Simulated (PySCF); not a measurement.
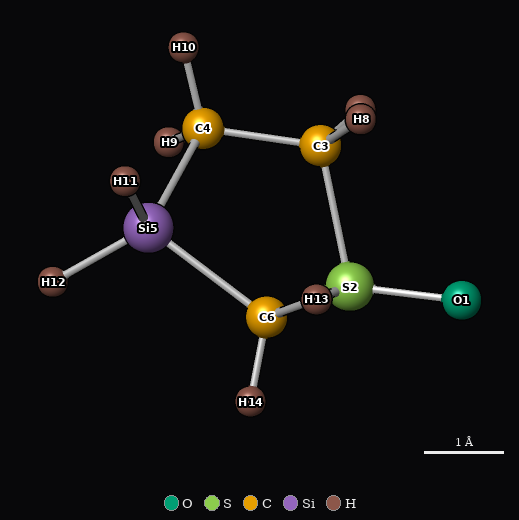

Figure 1. The input geometry (ball-and-stick view, seen at a tilt; atoms are numbered from 1 in the order of the input).

Run report: C3H8OSSi, NMR shielding calculation

System: C3H8OSSi.
Method: GIAO BHandHLYP/pcSseg-1 NMR shielding, non-relativistic, gas phase (PySCF 2.14.0).

The geometry comes from this level: PBE0-D3(BJ)/def2-SVP. Figures and captions count atoms from 1; the log counts them from 0 in places.

**Input**
```
{"job": {"kind": "nmr", "xc": "BHandHLYP", "basis": "pcSseg-1", "pop": false}, "charge": 0, "multiplicity": 1}
O     -1.201992    -2.612686     0.289952
S     -0.549720    -1.378907     0.836312
C     -1.370871     0.066380     0.040816
C     -0.507060     1.308645     0.199011
Si     1.273849     0.770573    -0.209290
C      1.023296    -1.103972    -0.071384
H     -2.364375     0.142349     0.508020
H     -1.509438    -0.244973    -1.008141
H     -0.551156     1.683181     1.234527
H     -0.858944     2.125145    -0.449448
H      1.692265     1.154138    -1.590212
H      2.277273     1.297288     0.761451
H      0.852340    -1.570936    -1.056205
H      1.815654    -1.661588     0.447377
```

The first line tells a small driver script what to run in PySCF; the rest is the geometry in Å.

Run on 1 CPU thread, shared host.

Command:
```bash
OMP_NUM_THREADS=1 python <driver script> task.json out
```

**Log**
```
coarse grid: 12552 points
cycle   1  E = -881.6316588280  dE =  9.404e-01  |g| = 8.400e-01  |ddm| = 3.464e+00
cycle   2  E = -881.3653916526  dE =  2.663e-01  |g| = 1.438e+00  |ddm| = 2.727e+00
cycle   3  E = -881.7762007349  dE = -4.108e-01  |g| = 1.148e-01  |ddm| = 2.020e+00
cycle   4  E = -881.7786441925  dE = -2.443e-03  |g| = 6.074e-02  |ddm| = 1.478e-01
cycle   5  E = -881.7795619699  dE = -9.178e-04  |g| = 7.099e-03  |ddm| = 6.328e-02
cycle   6  E = -881.7795768547  dE = -1.488e-05  |g| = 1.870e-03  |ddm| = 1.034e-02
cycle   7  E = -881.7795780260  dE = -1.171e-06  |g| = 5.792e-04  |ddm| = 4.213e-03
final grid: 111480 points
cycle   8  E = -881.8148903565  dE = -9.815e-06  |g| = 2.339e-03  |ddm| = 1.048e-02
cycle   9  E = -881.8148901105  dE =  2.460e-07  |g| = 2.589e-03  |ddm| = 4.052e-03
cycle  10  E = -881.8148916569  dE = -1.546e-06  |g| = 4.939e-04  |ddm| = 2.663e-03
cycle  11  E = -881.8148916986  dE = -4.163e-08  |g| = 1.312e-04  |ddm| = 5.232e-04
cycle  12  E = -881.8148917024  dE = -3.802e-09  |g| = 3.072e-05  |ddm| = 1.509e-04
cycle  13  E = -881.8148917026  dE = -2.442e-10  |g| = 7.670e-06  |ddm| = 5.425e-05
```

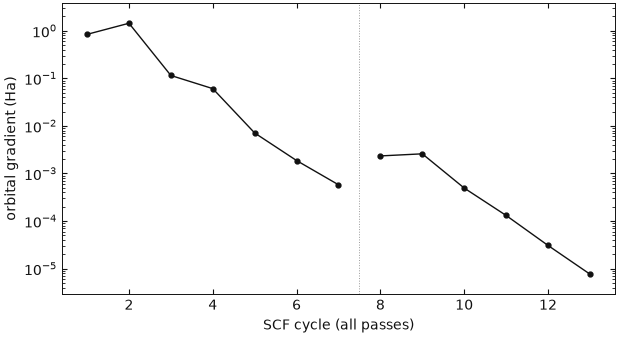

Figure 2. Convergence of the self-consistent field: orbital gradient against the SCF cycle. The dotted line marks the change from a coarse to the final integration grid. The first 7 cycles use a coarse grid, the final grid takes over at cycle 8, and the field converges after 13 cycles in all.

```
converged SCF energy = -881.8148917026

GIAO shielding tensors (ppm)
atom      isotropic    diamagn.    paramagn.     s11        s22        s33       span
  0 O      252.691     395.923    -143.232     81.963    271.995    404.116    322.152
  1 S      162.986    1052.060    -889.074     -6.980    116.588    379.351    386.331
  2 C      127.097     252.460    -125.363     89.040    124.988    167.264     78.224
  3 C      182.405     252.840     -70.435    169.636    180.305    197.274     27.638
  4 Si     389.697     877.745    -488.048    347.717    384.662    436.712     88.995
  5 C      145.661     258.494    -112.833    102.584    140.388    194.012     91.428
  6 H       28.350      30.123      -1.773     24.318     27.066     33.668      9.350
  7 H       29.240      31.787      -2.546     26.476     27.793     33.452      6.977
  8 H       30.745      30.078       0.667     26.136     27.758     38.342     12.206
  9 H       30.364      29.478       0.886     25.763     26.936     38.393     12.630
 10 H       27.177      28.326      -1.149     24.014     24.549     32.969      8.955
 11 H       27.385      28.073      -0.688     24.118     24.844     33.192      9.074
 12 H       29.609      31.335      -1.726     26.287     27.592     34.947      8.661
 13 H       28.883      29.904      -1.020     25.549     26.625     34.475      8.926
```

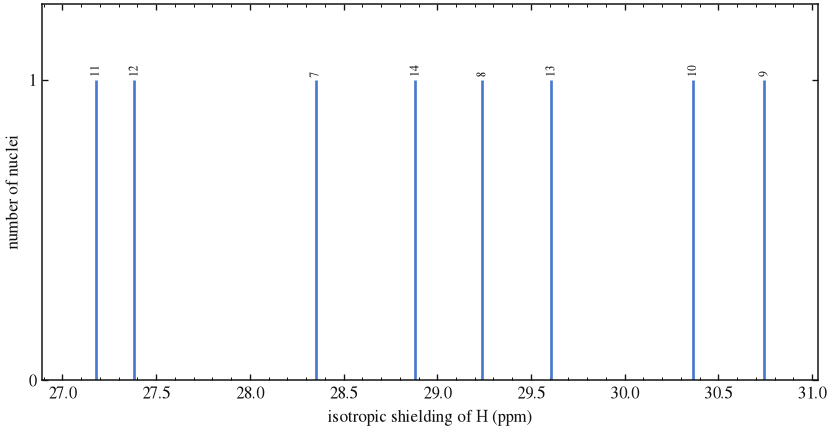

Figure 3. Isotropic shieldings of the hydrogen nuclei in this fixed geometry, labelled by atom number; shielding grows to the right, so chemical shift grows to the left. The least shielded is H11 (27.2 ppm), the most shielded H9 (30.7 ppm).

**Results in brief**

- outcome: converged
- total energy: −881.814892 hartree
- HOMO: −7.80 eV
- LUMO: 0.91 eV
- dipole moment: 4.49 D
- isotropic shielding, O: 252.7 ppm
- isotropic shielding, S: 163.0 ppm
- isotropic shielding, C: 127.1 to 182.4 ppm
- isotropic shielding, Si: 389.7 ppm
- isotropic shielding, H: 27.2 to 30.7 ppm
- wall time: 14 s
- peak memory: 0.77 GiB

Hardware: one thread of Intel Xeon Platinum 8488C. The machine was shared with other jobs.
